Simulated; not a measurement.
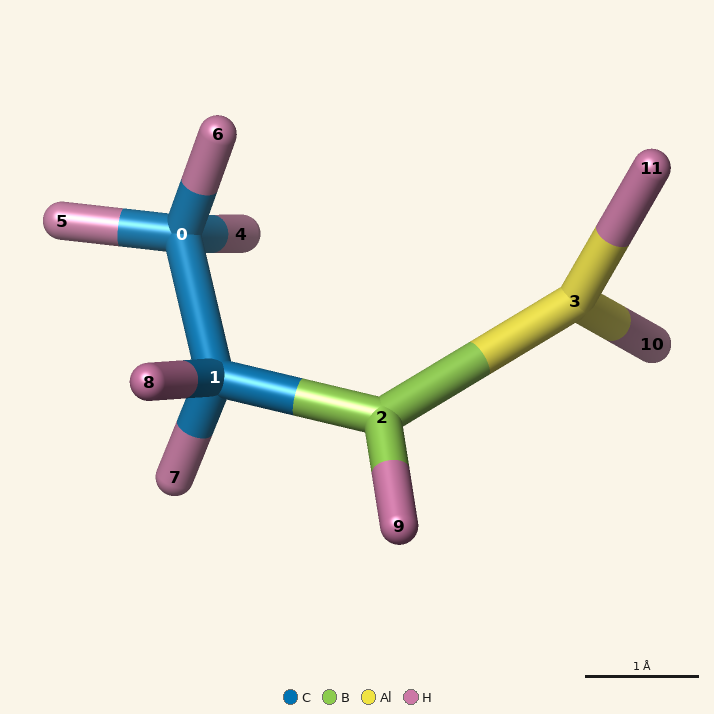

Starting geometry of the run. Atoms are numbered from 0, in the order of the input.

Input:

```yaml
crystal:
  periodic: [false, false, false]
  atoms:
    - {symbol: C, position_ang: [-0.617044, 1.363287, -0.364938]}
    - {symbol: C, position_ang: [0.019968, 0.750962, 0.875019]}
    - {symbol: B, position_ang: [0.608855, -0.689123, 0.784640]}
    - {symbol: Al, position_ang: [0.432920, -2.004178, -0.882427]}
    - {symbol: H, position_ang: [-1.424137, 0.729499, -0.745906]}
    - {symbol: H, position_ang: [-1.044559, 2.350937, -0.173249]}
    - {symbol: H, position_ang: [0.117239, 1.477736, -1.167436]}
    - {symbol: H, position_ang: [-0.720742, 0.674587, 1.691831]}
    - {symbol: H, position_ang: [0.778738, 1.421309, 1.303867]}
    - {symbol: H, position_ang: [1.183021, -1.070163, 1.775232]}
    - {symbol: H, position_ang: [-0.814180, -2.987256, -1.048214]}
    - {symbol: H, position_ang: [1.556920, -2.072899, -2.014221]}
basis:
  gaussian: {orbitals: "6-31G*"}
hamiltonian: {xc: {name: revPBE}}
md: {timestep: 0.5 fs, n_steps: 20, ensemble: nve, temperature: 1000, initial_velocities: maxwell_boltzmann, seed: 931}
```

Command:

```sh
dft run in.yaml --threads 2 --pin off --events-out ev --progress --plain --max-ram 4352MiB
```

Output (its end):

```
mean field -9472.82038072 eV, -348.1197280831 hartree, gradient 2.9e-5 eV, S^2 0.000000; 1 other end points of the search recorded, 0 dependent functions left out
the calculation of the forces begins
reference -9472.82043571 eV, -348.1197301041 hartree; 19, 19 occupied and 61, 61 virtual orbitals, 1039 factors
md step    20: t =    10.00 fs  T =   513.5 K  F+E_penalty+E_count = -9472.82038072 eV  E_kin = 0.663724 eV  conserved = -9472.15665645 eV  (29 SCF iters)
Total energy: -9472.82043571 eV, -348.1197301041 hartree
Atom 0 at    -0.634002     1.402203    -0.365765 Å, force     2.962254    -1.626020     0.072795 eV/Å
Atom 1 at     0.032916     0.727218     0.921364 Å, force     0.250663     1.259669    -1.275644 eV/Å
Atom 2 at     0.561889    -0.718674     0.672396 Å, force     0.703716     1.610200     0.820567 eV/Å
Atom 3 at     0.436841    -1.981759    -0.849232 Å, force    -0.141967    -2.437398    -2.237769 eV/Å
Atom 4 at    -1.183050     0.630547    -0.871262 Å, force    -0.740626    -0.776897    -0.515939 eV/Å
Atom 5 at    -1.284228     2.209423    -0.251996 Å, force    -1.171425     1.919212     0.668689 eV/Å
Atom 6 at     0.190032     1.678813    -1.089532 Å, force    -0.563085     0.052065     0.539474 eV/Å
Atom 7 at    -0.695366     0.640476     1.719656 Å, force    -0.733180    -0.082411     0.741032 eV/Å
Atom 8 at     0.851455     1.361932     1.389053 Å, force    -0.610272    -0.317710    -0.439425 eV/Å
Atom 9 at     1.390491    -1.003930     1.471062 Å, force     0.322497    -0.596976     0.785739 eV/Å
Atom 10 at    -0.914089    -2.991993    -1.032949 Å, force     0.569836     0.446265     0.069559 eV/Å
Atom 11 at     1.723561    -2.465494    -1.939319 Å, force    -0.848411     0.550001     0.770922 eV/Å
Dipole moment:    -0.067679     0.366565     0.226883 e Å
```

The run converged.

Cost: the run behind this (12 atoms in its input) took 36 s of wall time on 2 threads of Arm Neoverse V1. The host was shared, and the program was a development build.
